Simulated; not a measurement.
# Single-point calculation, with input and output: Ca3Be

The run: single-point calculation of Ca3Be (Pm-3n, 8 atoms in the cell). Method and program: DFT, PBE, dispersion d3bj, plane waves, PAW, no spin polarisation.

The structure was made by swapping elements on the sites of another compound; it need not be a known phase. Figures and captions count atoms from 1; the log counts them from 0 in places.

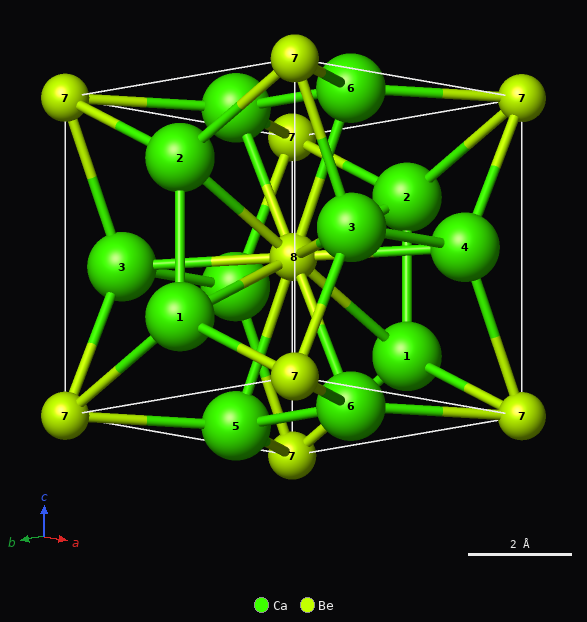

The input geometry (ball-and-stick view of the cell of the calculation, seen at an oblique angle; atoms are numbered from 1 in the order of the input). Near neighbours in the crystal (not all of them lie inside the picture): Ca has 4 Be at 3.52 Å and 2 Ca at 3.15 Å; Be has 12 Ca at 3.52 Å.

**Input file**
```yaml
crystal:
  lattice:
    - [6.2961902967, 0.0, 0.0]
    - [0.0, 6.2961902967, 0.0]
    - [0.0, 0.0, 6.2961902967]
  atoms:
    - { symbol: Ca, position: [0.0, 0.5, 0.25] }
    - { symbol: Ca, position: [0.0, 0.5, 0.75] }
    - { symbol: Ca, position: [0.25, 0.0, 0.5] }
    - { symbol: Ca, position: [0.75, 0.0, 0.5] }
    - { symbol: Ca, position: [0.5, 0.75, 0.0] }
    - { symbol: Ca, position: [0.5, 0.25, 0.0] }
    - { symbol: Be, position: [0.0, 0.0, 0.0] }
    - { symbol: Be, position: [0.5, 0.5, 0.5] }
basis:
  ecutwfc: 420
kpoints:
  mp_grid: { grid: [6, 6, 6] }
hamiltonian:
  xc: pbe
  dispersion: d3bj
scf:
  occupations: { method: tetrahedron }
output:
  forces: true
  eigenvalues: true
  stress: true
```

Launched with:
```bash
dft run input.yaml --threads 1 --pin off --max-ram 2560MiB --backend cpu --events-out ev --progress --plain --runs-dir out
```

**Output**
```
Warning: output.forces, output.stress, relax.cell or npt_langevin: where a Kohn–Sham band that disperses or a degenerate level is filled in part under the method tetrahedron, the forces or the stress that this run publishes need not agree with its energy (scf.occupations.method in the input reference, under Limitations); prefer a smearing scheme for the forces or the stress
Engine: dft, aarch64-unknown-linux-gnu
Pseudopotentials: kind: paw
Pseudopotential: Ca, paw, valence charge 10, recommended cutoff 420 eV (normal), Ca.paw
Pseudopotential: Be, paw, valence charge 2, recommended cutoff 420 eV (normal), Be.paw
Functional definition: PBE
  parameter kappa = 0.804
  parameter beta = 0.06672455060314922
  exchange = pbe_x(kappa = kappa, mu = beta*pi^2/3)
  correlation = pbe_c(beta = beta)
Crystal: 8 atoms, lattice volume = 249.594 Å³
Basis set: ecut = 420 eV, 4945 PW (Γ), exchange–correlation on 90×90×90 points (8 copies of the dense FFT grid, shifted against one another)
Bands: 40, of which v1, the nominal top of the filled ones, is band 32 counted from 1 (31 counted from 0)
Symmetry: 48 space group operations
Space group: Pm-3n (ITA 223), of the structure as read, at distance tolerance 6.3e-5 Å
k-points: 20 of 216
Non-local potential: Ca, projectors of the file, l = 0: 3, l = 1: 2, l = 2: 2
Non-local potential: Be, projectors of the file, l = 0: 2, l = 1: 2, l = 2: 1
PAW form: soft (Blöchl's): semilocal exchange-correlation on the pseudo side does not see the compensation charge
PAW one-centre angular grid: Ca, 110 points (default); XC on 64 Gauss nodes
PAW one-centre angular grid: Be, 110 points (default); XC on 64 Gauss nodes
Initial density: superposition of atomic densities (neutral atoms: chi_scale 0, normalization atom), corrected by the library's trained network
Initial wavefunctions: pseudopotential atomic-orbital guess
Functional: x = pbe(κ = 0.804, μ = 0.2195149727645171), c = pbe(β = 0.06672455060314922)
SCF iter   1: F=—  HF=-11085.032305 eV  |F-HF|=—  |Δ(HF+E_count)|=         —  Δρ=2.68e-3  dr2=5.58e-2  ethr=1.77e-3  ⟨swp⟩=11.7  Hψ=4356  notcnv=0
preconditioner: auto → Kerker (q_TF=auto, 2.175 Å⁻¹)  [metal: no gap  n_scr=32 (ndim 8)  ℏωp=9.4 eV  f_vac=0.000]
SCF iter   2: F=—  HF=-11085.031177 eV  |F-HF|=—  |Δ(HF+E_count)|=   1.13e-3  Δρ=1.17e-3  dr2=7.64e-3  ethr=8.73e-5  ⟨swp⟩=2.2  Hψ=1205  notcnv=0  defer=30
SCF iter   3: F=—  HF=-11085.031521 eV  |F-HF|=—  |Δ(HF+E_count)|=   3.44e-4  Δρ=4.67e-4  dr2=8.91e-4  ethr=1.19e-5  ⟨swp⟩=2.0  Hψ=1027  notcnv=0  defer=30
SCF iter   4: F=—  HF=-11085.031797 eV  |F-HF|=—  |Δ(HF+E_count)|=   2.76e-4  Δρ=7.96e-5  dr2=3.67e-5  ethr=1.39e-6  ⟨swp⟩=2.1  Hψ=1025  notcnv=0  defer=30
SCF iter   5: F=—  HF=-11085.031672 eV  |F-HF|=—  |Δ(HF+E_count)|=   1.25e-4  Δρ=1.20e-5  dr2=4.41e-7  ethr=5.74e-8  ⟨swp⟩=2.3  Hψ=1068  notcnv=0  defer=30
SCF iter   6: F=—  HF=-11085.031672 eV  |F-HF|=—  |Δ(HF+E_count)|=   2.91e-7  Δρ=4.15e-6  dr2=1.03e-7  ethr=1.56e-10  ⟨swp⟩=7.5  Hψ=3172  notcnv=0
SCF iter   7: F=-11085.031671 eV  HF=-11085.031671 eV  |F-HF|=8.15e-10  |Δ(HF+E_count)|=   3.33e-7  Δρ=6.65e-7  dr2=1.55e-9  ethr=1.56e-10  ⟨swp⟩=4.0  Hψ=2319  notcnv=0
SCF 1 converged in 7 iterations: F = -11085.031671 eV  dr2 = 1.55e-9
  greatest PAW one-centre occupation: 0.996 electrons in one spin orbital (limit 2), on the Ca atom at site 5 (counted from 0), in its partial waves of l = 0
SCF converged after 7 iterations
Stability not checked: this state was not tested for a lower state beside it, because cold or Methfessel-Paxton smearing, or corrected tetrahedra, fill the levels in a way that the test cannot read (fill_not_monotonic; see scf.lower_state_search)
Free energy (F): -11085.031671 eV
Harris-Foulkes:  -11085.031671 eV  (|F-HF|=8.15e-10)
Internal energy: -11085.030354 eV  (E = F + TS)
E sigma→0 (E₀):  -11085.031671 eV
Entropy (-TS):   -0.001317 eV (-0.165 meV/atom)
Fermi energy:    5.484756 eV
--- Per-component energies (eV) ---
  E_band       = -991.524247
  E_kinetic    = 1690.737837
  E_local      = -5067.048642  (includes V_loc(G=0)·N_el)
  E_nonlocal   = 392.399738
  E_hartree    = 1718.810888
  E_xc         = -852.784907
  E_vxc        = -1055.330423  (∫ρ·V_xc dr)
  E_paw        = -5268.706160  (= ΣΔE_a)
  E_vpaw       = -389.905013  (= ΣTr[D̂ρ^β])
  E_aug_tail   = -0.000037  (compensation charges beyond the density's cutoff)
  E_ewald      = -3696.475270
  E_disp       = -1.963802  (pairwise vdW)
  E_smearing   = -0.001317  (= −TS)
  E_closure    = 0.000000  (closes the sum)
  Σ components = -11085.031671   (vs F -11085.031671, Δ=0.00e0)
--- Forces (eV/Å), atoms counted from 1 ---
  atom   1  Ca     0.00000000     0.00000000    -0.00000000
  atom   2  Ca     0.00000000     0.00000000    -0.00000000
  atom   3  Ca    -0.00000000     0.00000000     0.00000000
  atom   4  Ca    -0.00000000    -0.00000000     0.00000000
  atom   5  Ca    -0.00000000    -0.00000000     0.00000000
  atom   6  Ca     0.00000000    -0.00000000     0.00000000
  atom   7  Be    -0.00000000     0.00000000    -0.00000000
  atom   8  Be     0.00000000     0.00000000     0.00000000
  max |Σ_I F_I| component: 7.44e-18 eV/Å
--- Stress (GPa, compression-positive) ---
       -1.201294      -0.000000       0.000000
        0.000000      -1.201294       0.000000
        0.000000       0.000000      -1.201294
  P = ⅓ Tr σ = -1.2013 GPa (-12.013 kbar)
--- Band table (eV; the first three rows and the last of 20) ---
  k-point 0: bands = ["-36.2313", "-36.2146", "-36.2146", "-36.1547", "-36.1547", "-36.1547", "-17.6080", "-17.6080", "-17.5605", "-17.2372", "-17.2372", "-17.2372", "-17.1298", "-17.1298", "-17.1298", "-17.1288", "-17.1288", "-17.1288", "-17.0992", "-17.0992", "-17.0992", "-17.0417", "-17.0417", "-17.0417", "0.7612", "2.8917", "4.5427", "4.5427", "4.5427", "4.7267", "4.7267", "5.4540", "5.4540", "5.4540", "5.7032", "5.7032", "5.7032", "6.0434", "6.9907", "6.9907"]
  k-point 1: bands = ["-36.2293", "-36.2154", "-36.2115", "-36.1590", "-36.1547", "-36.1547", "-17.6065", "-17.5925", "-17.5435", "-17.2360", "-17.2360", "-17.2292", "-17.1410", "-17.1410", "-17.1361", "-17.1277", "-17.1161", "-17.1161", "-17.1018", "-17.1018", "-17.1013", "-17.0795", "-17.0419", "-17.0419", "0.8747", "2.7676", "4.0180", "4.5913", "4.5913", "4.7284", "5.2212", "5.3558", "5.4266", "5.4266", "5.7070", "5.7070", "5.7842", "6.3383", "7.0080", "7.0342"]
  k-point 2: bands = ["-36.2251", "-36.2177", "-36.2017", "-36.1708", "-36.1547", "-36.1547", "-17.6021", "-17.5893", "-17.4562", "-17.2337", "-17.2337", "-17.2080", "-17.1863", "-17.1517", "-17.1474", "-17.1474", "-17.1221", "-17.1102", "-17.1102", "-17.1069", "-17.1034", "-17.1034", "-17.0422", "-17.0422", "1.2042", "2.3108", "3.8496", "4.4101", "4.7061", "4.7061", "5.3373", "5.3373", "5.3764", "5.7466", "5.7466", "5.7661", "6.1125", "6.5840", "6.9348", "7.0270"]
  k-point 19: bands = ["-36.1876", "-36.1876", "-36.1876", "-36.1876", "-36.1876", "-36.1876", "-17.3294", "-17.3294", "-17.3294", "-17.3294", "-17.3294", "-17.3294", "-17.2112", "-17.2112", "-17.1434", "-17.1434", "-17.1434", "-17.1434", "-17.1434", "-17.1434", "-17.1168", "-17.1168", "-17.1168", "-17.1168", "2.6400", "2.6400", "3.8952", "3.8952", "3.8952", "3.8952", "3.8952", "3.8952", "6.6408", "6.6408", "6.6408", "6.6408", "6.6408", "6.6408", "7.4667", "7.4667"]
```

**Summary**

```tsv
quantity	value
outcome	converged
space group (tolerance 0.01 Å)	Pm-3n (223)
electrons treated	64
free energy	−11085.0317 eV
Fermi energy	5.485 eV
gap on the k-point mesh	none (metallic)
pressure	−1.20 GPa
largest force (length of the vector)	under 0.001 eV/Å
hardware	1 thread of Arm Neoverse V1, 112 GiB of memory available, shared host
wall time	16 s
peak memory	0.46 GiB
```

**Notes**

Settings chosen away from the usual ones: scf.occupations.width removed; scf.occupations.method set to tetrahedron (from gaussian); hamiltonian.dispersion set to d3bj. Warnings of the run: forces and stress from tetrahedron occupations may miss the slope of the energy.
